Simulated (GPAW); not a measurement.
# Mean inner potential of CdO from a slab

CdO in the cubic space group Fm3̄m; a = 4.761 Å. An unrelaxed 9.5 Å thick slab with its faces normal to [001] was run with PBE in GPAW. The curves are averages over planes parallel to the faces: above, the electron density less that of free spherical atoms; below, what this does to the electrostatic potential. Grey lines mark the atomic planes; the vacuum lies on both sides.

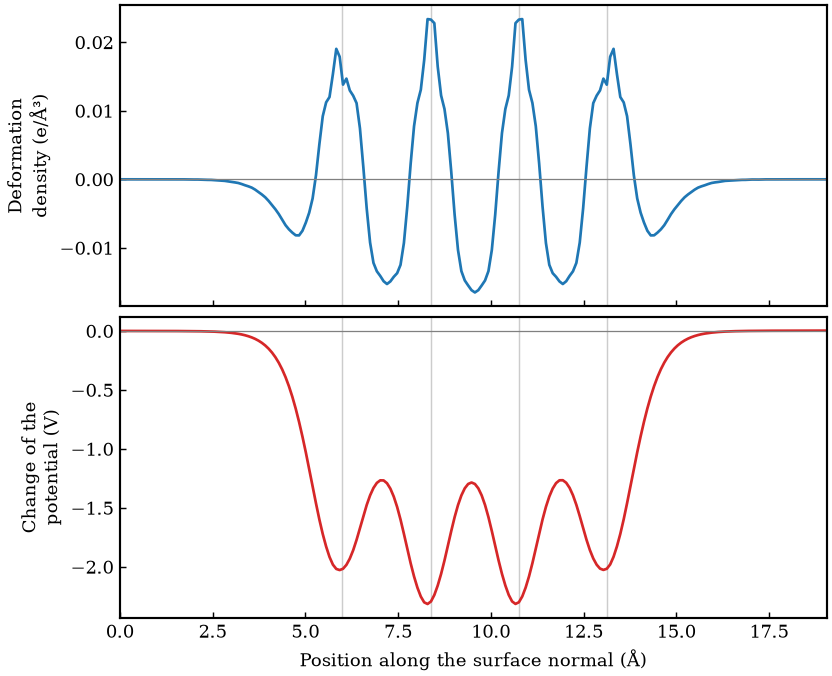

Averaged over the slab the potential changes by −1.73 V. Superposed free atoms alone have a mean inner potential of 19.54 V, so the slab comes to 17.81 V. The inner potential measures how far the electron clouds reach out, and bonding draws them in.

Unless a measurement is named, the values are calculated.

Run times and hardware (GPAW, PBE, CdO, cutoff 550 eV), all on 4 MPI ranks of Intel Xeon Platinum 8375C at 2.90GHz (Ice Lake), shared host:

| run | atoms | k-mesh | wall time |
| --- | --- | --- | --- |
| SCF and density | 2 | 7×7×7 | 5.6 s |
| slab of the crystal | – | 4×4×1 | 57 s |
